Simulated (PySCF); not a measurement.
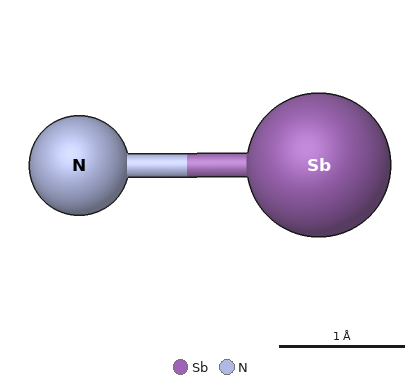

A diatomic species, drawn at its r2SCANh/aug-cc-pVDZ(-PP) (UKS) bond length. State: charge −1, doublet. Singly occupied orbitals: π↑. Program: PySCF 2.14.0; Sb aug-cc-pVDZ-PP with ECP28, N aug-cc-pVDZ; scalar-relativistic core potentials.

Give the equilibrium distance, the harmonic wavenumber and the dissociation energy to ground-configuration atoms with LC-wPBE/aug-cc-pVDZ(-PP) (UKS); PBE0/aug-cc-pVDZ(-PP) (UKS); r2SCAN/aug-cc-pVDZ(-PP) (UKS); r2SCANh/aug-cc-pVDZ(-PP) (UKS).

The species is SbN⁻.

| level | r_e (Å) | ω_e (cm⁻¹) | D_e (eV) |
| --- | --- | --- | --- |
| LC-wPBE/aug-cc-pVDZ(-PP) (UKS) | 1.903 | 684 | 2.79 |
| PBE0/aug-cc-pVDZ(-PP) (UKS) | 1.913 | 692 | 3.11 |
| r2SCAN/aug-cc-pVDZ(-PP) (UKS) | 1.921 | 693 | 3.20 |
| r2SCANh/aug-cc-pVDZ(-PP) (UKS) | 1.925 | 672 | 2.96 |

The determinant isn't a pure spin state (⟨S²⟩ up to 1.14).
